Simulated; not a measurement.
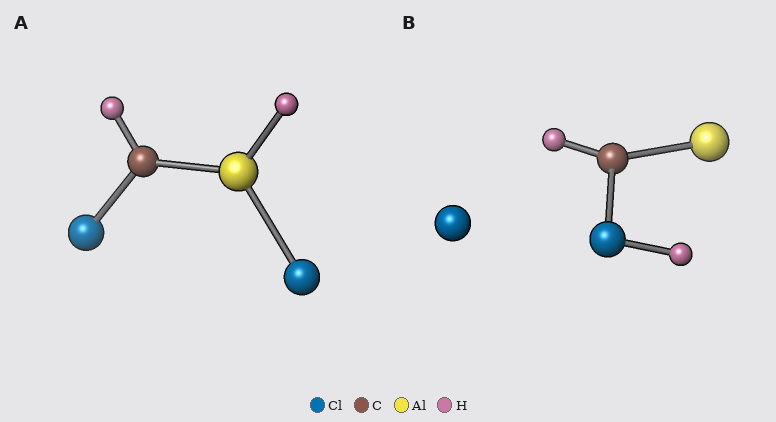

2 stationary structures of one formula. The species has charge −1 and is a spin singlet. Geometries: PBE0-D4/def2-TZVPD. Electronic energies: RHF-CCSD(T) (frozen core)/def2-TZVPPD, without zero-point energy. No frequency run is at hand to confirm each as a minimum.

> Which structure is the most stable?

A is lowest (Cs); B lies 105.5 kcal/mol above it (Cs).

Give E(B) − E(A) in kcal/mol at these levels too: r2SCAN-D4/def2-TZVPPD; PBE0-D4/def2-TZVPD; RHF-CCSD(T) (frozen core)/def2-TZVPPD; B3LYP-D4/def2-TZVPPD; ωB97M-V/def2-TZVPPD; PBE0-D4/def2-TZVPPD; PBE-D4/def2-TZVPPD.

```
                                level  E(B) − E(A) (kcal/mol)
                r2SCAN-D4/def2-TZVPPD                  +104.2
                   PBE0-D4/def2-TZVPD                  +103.4
RHF-CCSD(T) (frozen core)/def2-TZVPPD                  +105.5
                 B3LYP-D4/def2-TZVPPD                  +101.0
                  ωB97M-V/def2-TZVPPD                  +105.2
                  PBE0-D4/def2-TZVPPD                  +103.1
                   PBE-D4/def2-TZVPPD                   +96.3
```

Timing: 14 timed runs behind this (inputs of 6 atoms) needed 3.2 s to 2.9 min of wall time each (median 6.5 s), on 2 threads of Arm Neoverse V1. Among them: PBE-D4/def2-TZVPPD (2 runs), 3.2 to 3.5 s each; PBE0-D4/def2-TZVPD (2 runs), 54 s to 2.9 min each. Each time covers all that its run computed. The hosts were shared, so the times are rough. The program was a development build.
